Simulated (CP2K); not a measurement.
**SnS (SMILES [S][Sn]): r2SCAN/TZV2P-MOLOPT-SCAN-GTH (core potential)**

Aim: the vertical singlet–triplet gap of SnS at r2SCAN/TZV2P-MOLOPT-SCAN-GTH (core potential), from 2 runs. 

The results are computed with CP2K 2026.2.

8 further runs of the same task are left out: 6 that didn't finish, 2 set aside as unsound or not needed.

**1. The system as given**

The species is SnS (2 atoms), meant as a singlet with charge 0. SMILES: `[S][Sn]`. The bond length is the measured one.

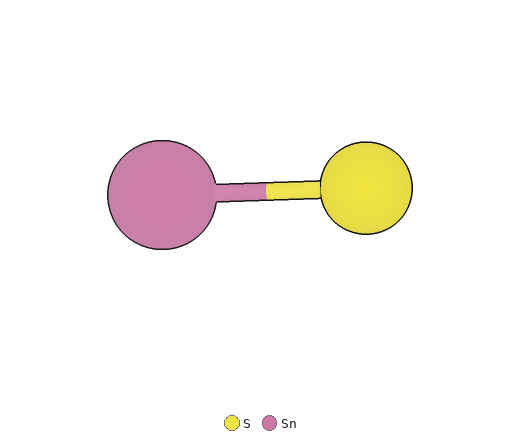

The structure, seen from a chosen angle (sulfur yellow, tin pink).

**2. The energy at r2SCAN/TZV2P-MOLOPT-SCAN-GTH (core potential)**

job.inp

```
&GLOBAL
 PROJECT job
 RUN_TYPE ENERGY
 PRINT_LEVEL MEDIUM
&END GLOBAL
&FORCE_EVAL
 METHOD QS
 &DFT
  BASIS_SET_FILE_NAME BASIS_MOLOPT_UZH
  POTENTIAL_FILE_NAME POTENTIAL_UZH
  CHARGE 0
  MULTIPLICITY 1
  ! Quickstep
  &QS
   METHOD GPW
   EPS_DEFAULT 1.0E-10
  &END QS
  &MGRID
   CUTOFF 550
   REL_CUTOFF 50
   NGRIDS 4
  &END MGRID
  &POISSON
   PERIODIC NONE
   POISSON_SOLVER MULTIPOLE
  &END POISSON
  &SCF
   SCF_GUESS ATOMIC
   EPS_SCF 1.0E-06
   MAX_SCF 100
   ADDED_MOS 3
   &DIAGONALIZATION
    ALGORITHM STANDARD
   &END DIAGONALIZATION
   &MIXING
    METHOD PULAY_MIXING
    ALPHA 0.2
    NBUFFER 8
   &END MIXING
  &END SCF
  &XC
   &XC_FUNCTIONAL
    &MGGA_X_R2SCAN
    &END MGGA_X_R2SCAN
    &MGGA_C_R2SCAN
    &END MGGA_C_R2SCAN
   &END XC_FUNCTIONAL
  &END XC
  &PRINT
   &MOMENTS
    PERIODIC F
    REFERENCE COM
    MAX_MOMENT 1
   &END MOMENTS
   &MO ON
    ENERGIES T
    OCCUPATION_NUMBERS T
    NDIGITS 6
    &EACH
     QS_SCF 0
    &END EACH
    ADD_LAST NUMERIC
   &END MO
   &HIRSHFELD OFF
   &END HIRSHFELD
  &END PRINT
 &END DFT
 ! atoms, cell and kinds
 &SUBSYS
  &CELL
   ABC [angstrom] 7 7 9.2
   PERIODIC NONE
  &END CELL
  &COORD
   UNIT bohr
   S      0.0000000     0.0000000     0.0000000
   Sn     0.0000000     0.0000000     4.1744541
  &END COORD
  &TOPOLOGY
   &CENTER_COORDINATES
   &END CENTER_COORDINATES
  &END TOPOLOGY
  &KIND S
   BASIS_SET TZV2P-MOLOPT-SCAN-GTH-q6
   POTENTIAL GTH-SCAN-q6
  &END KIND
  &KIND Sn
   BASIS_SET TZV2P-MOLOPT-SCAN-GTH-q4
   POTENTIAL GTH-SCAN-q4
  &END KIND
 &END SUBSYS
&END FORCE_EVAL
```

Run with:

```
$ OMP_NUM_THREADS=1 cp2k.psmp job.inp > job.out
```

The log of the run:

```text
CP2K| version string:                                       CP2K version 2026.2
[...]
 GLOBAL| Method name                                                        CP2K
[...]
 GLOBAL| Run type                                                         ENERGY
[...]
 DFT| Spin restricted Kohn-Sham (RKS) calculation                            RKS
 DFT| Multiplicity                                                             1
[...]
 DFT| Charge                                                                   0
[...]
 FUNCTIONAL| MGGA_X_R2SCAN:
[...]
 FUNCTIONAL| MGGA_C_R2SCAN:
[...]
 QS| Method:                                                                 GPW
[...]
 QS| Density cutoff [a.u.]:                                                275.0
[...]
 QS| Relative density cutoff [a.u.]:                                        25.0
[...]
                             - Atoms:                                          2
[...]
                             - Spherical basis functions:                     58
[...]
 Number of electrons:                                                         10
[...]
     1 NoMix/Diag. 0.20E+00    1.2     0.55397561       -13.5643842853 -1.36E+01
[...]
    16 Pulay/Diag. 0.20E+00    1.4     0.00000034       -13.6999544627 -4.99E-06
  *** SCF run converged in    16 steps ***
[...]
  Overlap energy of the core charge distribution:               0.00000005899652
  Self energy of the core charge distribution:                -32.14241917689667
  Core Hamiltonian energy:                                      6.84885401856677
  Hartree energy:                                              14.77319285571961
  Exchange-correlation energy:                                 -3.17958221904051
  Total energy:                                               -13.69995446265428
[...]
                     Mulliken Population Analysis
 #  Atom  Element  Kind  Atomic population                           Net charge
       1     S        1          6.423666                             -0.423666
       2     Sn       2          3.576334                              0.423666
 # Total charge                             10.000000                 -0.000000
[...]
  Dipole moment [Debye]
    X= -0.5417100E-11 Y= -0.5296274E-11 Z=  0.3272939E+01  Total=      3.2729388
 ENERGY| Total FORCE_EVAL ( QS ) energy [hartree]            -13.699954462654276
[...]
```

Wall time 23 s (1 thread of Arm Neoverse V1, shared host); peak memory 1 GiB.

**3. The triplet at the same level**

molecule.inp

```
&GLOBAL
  PROJECT molecule
  RUN_TYPE ENERGY
  PRINT_LEVEL MEDIUM
&END GLOBAL

&FORCE_EVAL
  METHOD QS
  &DFT
    BASIS_SET_FILE_NAME BASIS_MOLOPT_UZH
    POTENTIAL_FILE_NAME POTENTIAL_UZH
    CHARGE 0
    MULTIPLICITY 3
    UKS T
    &QS
      METHOD GPW
      EPS_DEFAULT 1.0E-10
    &END QS
    &MGRID
      CUTOFF 550
      REL_CUTOFF 50
      NGRIDS 4
    &END MGRID
    &POISSON
      PERIODIC NONE
      POISSON_SOLVER MULTIPOLE
    &END POISSON
    &SCF
      SCF_GUESS ATOMIC
      EPS_SCF 1.0E-06
      MAX_SCF 40
      &OT ON
        MINIMIZER DIIS
        PRECONDITIONER FULL_ALL
      &END OT
      &OUTER_SCF
        EPS_SCF 1.0E-06
        MAX_SCF 10
      &END OUTER_SCF
    &END SCF
    &XC
      &XC_FUNCTIONAL
        &MGGA_X_R2SCAN
        &END MGGA_X_R2SCAN
        &MGGA_C_R2SCAN
        &END MGGA_C_R2SCAN
      &END XC_FUNCTIONAL
    &END XC
    &PRINT
      &MOMENTS
        PERIODIC F
        REFERENCE COM
        MAX_MOMENT 1
      &END MOMENTS
      &MO_CUBES
        NLUMO 5
        NHOMO -1
        WRITE_CUBE F
      &END MO_CUBES
      &HIRSHFELD OFF
      &END HIRSHFELD
    &END PRINT
  &END DFT
  &SUBSYS
    &CELL
      ABC [angstrom] 7 7 9.2
      PERIODIC NONE
    &END CELL
    &COORD
      S      3.500000     3.500000     3.495487
      Sn     3.500000     3.500000     5.704513
    &END COORD
    &KIND S
      BASIS_SET TZV2P-MOLOPT-SCAN-GTH-q6
      POTENTIAL GTH-SCAN-q6
    &END KIND
    &KIND Sn
      BASIS_SET TZV2P-MOLOPT-SCAN-GTH-q4
      POTENTIAL GTH-SCAN-q4
    &END KIND
  &END SUBSYS
&END FORCE_EVAL
```

Run with:

```
$ OMP_NUM_THREADS=1 cp2k.psmp molecule.inp > molecule.out
```

The log of the run:

```text
CP2K| version string:                                       CP2K version 2026.2
[...]
 GLOBAL| Method name                                                        CP2K
[...]
 GLOBAL| Run type                                                         ENERGY
[...]
 DFT| Spin unrestricted (spin-polarized) Kohn-Sham calculation               UKS
 DFT| Multiplicity                                                             3
[...]
 DFT| Charge                                                                   0
[...]
 FUNCTIONAL| MGGA_X_R2SCAN:
[...]
 FUNCTIONAL| MGGA_C_R2SCAN:
[...]
 QS| Method:                                                                 GPW
[...]
 QS| Density cutoff [a.u.]:                                                275.0
[...]
 QS| Relative density cutoff [a.u.]:                                        25.0
[...]
                             - Atoms:                                          2
[...]
                             - Spherical basis functions:                     58
[...]
 Number of electrons:                                                          6
[...]
     1 OT DIIS     0.15E+00    2.4     0.05530075       -13.3282829864 -1.33E+01
[...]
    27 OT DIIS     0.15E+00    2.7     0.00000062       -13.6059162660 -1.60E-09
  *** SCF run converged in    27 steps ***
[...]
  Overlap energy of the core charge distribution:               0.00000005899649
  Self energy of the core charge distribution:                -32.14241917689667
  Core Hamiltonian energy:                                      7.03489535930688
  Hartree energy:                                              14.71973600113517
  Exchange-correlation energy:                                 -3.21812850857330
  Total energy:                                               -13.60591626603142
[...]
                     Mulliken Population Analysis
 #  Atom  Element  Kind  Atomic population (alpha,beta) Net charge  Spin moment
       1     S        1         3.621559     2.595254    -0.216813     1.026305
       2     Sn       2         2.378441     1.404746     0.216813     0.973695
 # Total charge and spin        6.000000     4.000000     0.000000     2.000000
[...]
  Dipole moment [Debye]
    X= -0.1181880E-03 Y=  0.1149651E-03 Z=  0.3232560E+00  Total=      0.3232561
[...]
 WARNING : did not converge in ot_eigensolver
 number of iterations          299  exceeded maximum
 current gradient / target gradient   1.1996285441243782E-005  /    1.0000000000000001E-005
[...]
 HOMO - LUMO gap [eV] :    0.970592
 ENERGY| Total FORCE_EVAL ( QS ) energy [hartree]            -13.605916266031423
[...]
```

Wall time 3.2 min (1 thread of Arm Neoverse V1, shared host); peak memory 0.83 GiB.

**4. Results**

At r2SCAN/TZV2P-MOLOPT-SCAN-GTH (core potential):

| quantity | value |
| --- | --- |
| singlet: total energy | -13.69995 Eh |
| singlet: dipole moment | 3.27 D |
| singlet: HOMO energy | -6.33 eV |
| singlet: LUMO energy | -2.92 eV |
| singlet: HOMO–LUMO gap | 3.41 eV |
| triplet: total energy | -13.60592 Eh |
| triplet: dipole moment | 0.32 D |
| triplet: HOMO energy (highest over α and β) | -3.73 eV |
| triplet: ⟨S²⟩ | 2.020 |
| vertical energy of the triplet above the singlet | 2.559 eV |

At this shape the triplet lies 2.56 eV (247 kJ/mol) above the singlet.
